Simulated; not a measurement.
## Electronic structure of CH4Cl2Si in real space

Input file:

```
crystal:
  periodic: [false, false, false]
  atoms:
    - {symbol: Si, position_ang: [-0.812932, 0.079164, 0.083168]}
    - {symbol: Cl, position_ang: [-1.618830, -1.800935, -0.036086]}
    - {symbol: C, position_ang: [1.005299, 0.001513, -0.233278]}
    - {symbol: H, position_ang: [1.196027, -0.400426, -1.231219]}
    - {symbol: H, position_ang: [-1.543046, 0.933204, -0.876124]}
    - {symbol: Cl, position_ang: [-1.160308, 0.827958, 1.958644]}
    - {symbol: H, position_ang: [1.440949, 1.001315, -0.166881]}
    - {symbol: H, position_ang: [1.492943, -0.641793, 0.501776]}
basis:
  gaussian: {orbitals: def2-TZVPP}
hamiltonian: {xc: pbe0, dispersion: d4}
output: {orbitals: {seedname: orbitals}}
```

Launched as:

```sh
dft run in.yaml --threads 4 --pin off --events-out ev --progress --plain --max-ram 9574MiB
```

The reactant side of a reaction path; geometry: PBE0-D4/def2-TZVP.

Computed with an electronic-structure code, RKS PBE0-D4/def2-TZVPP.

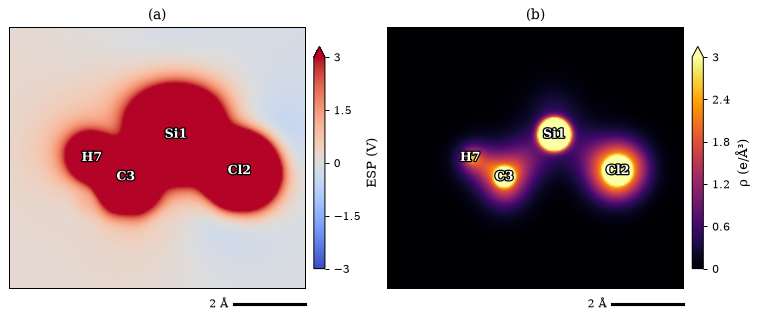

Figure 1. (a) electrostatic potential; (b) total electron density on the plane of atoms Si1, C3 and H7.

**What do the fields say about this system?**

- The section cuts through Si, Cl, C and H sites.
- C–Si (1.85 Å): ρ is about 1 e/Å³ halfway.
- Si–Cl (2.05 Å): the density is about 0.92 e/Å³ at the midpoint.
- C–H (1.09 Å): the density is about 2 e/Å³ at the midpoint.
- In this plane, outside the dense part of the molecule, the potential is most negative (−0.4 V) near Cl2.

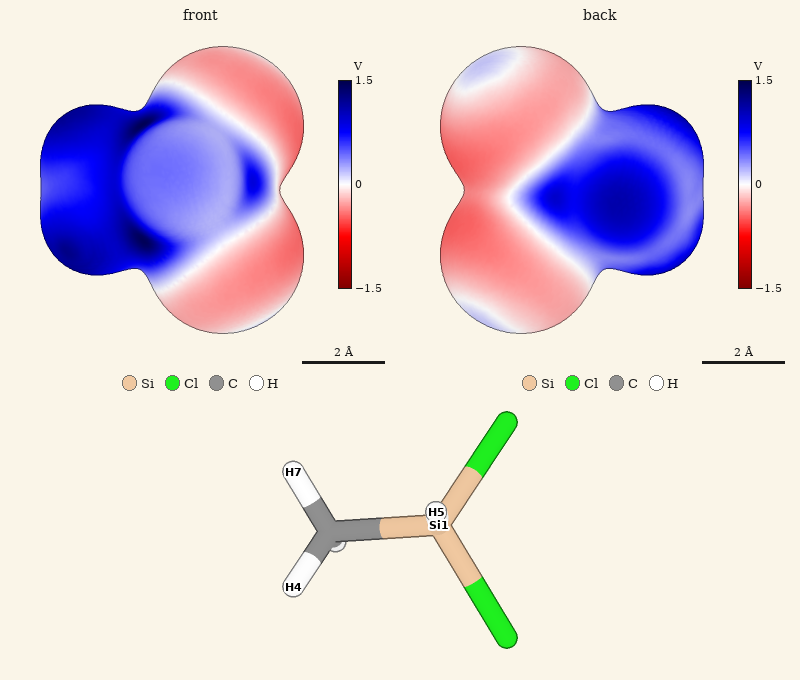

Figure 2. The molecular electrostatic potential painted on the density surface at 0.002 e/bohr³, seen from the front and from behind; red is negative and blue positive. The bare structure is drawn below in the same view.

**Where is the surface potential most negative and most positive?**

The most negative region (about −0.5 V) lies over Cl2 and Cl6, the most positive (about +1.4 V) over Si1. Cl2 shows a σ-hole: about +0.2 V at the tip opposite its bond, against about −0.3 V on its flanks. Cl6 shows a σ-hole: about +0.2 V at the tip opposite its bond, against about −0.3 V on its flanks.

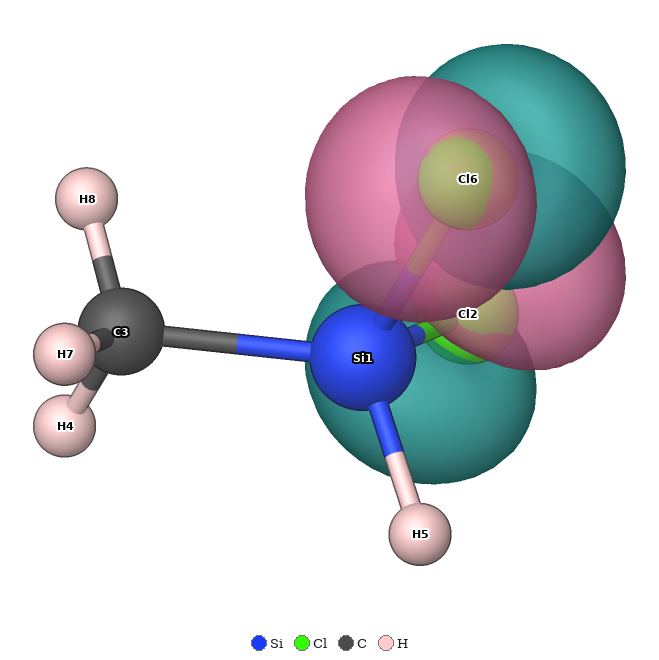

Figure 3. The HOMO−1 at ±0.15 Å⁻³ᐟ² (teal and pink are the two phases), seen from one side.

**Where does this orbital lie, and at what energy?**

It lies mainly on Cl2 (about 45 %) and Cl6 (about 45 %); largely a combination of lone pairs on Cl2 and Cl6. Its energy is −9.17 eV.

The PBE0-D4/def2-TZVPP run behind this (8 atoms in its input) took 2.7 s of wall time on 4 threads of Intel Xeon Platinum 8375C. The host was shared, so the time is rough. The program was a development build.
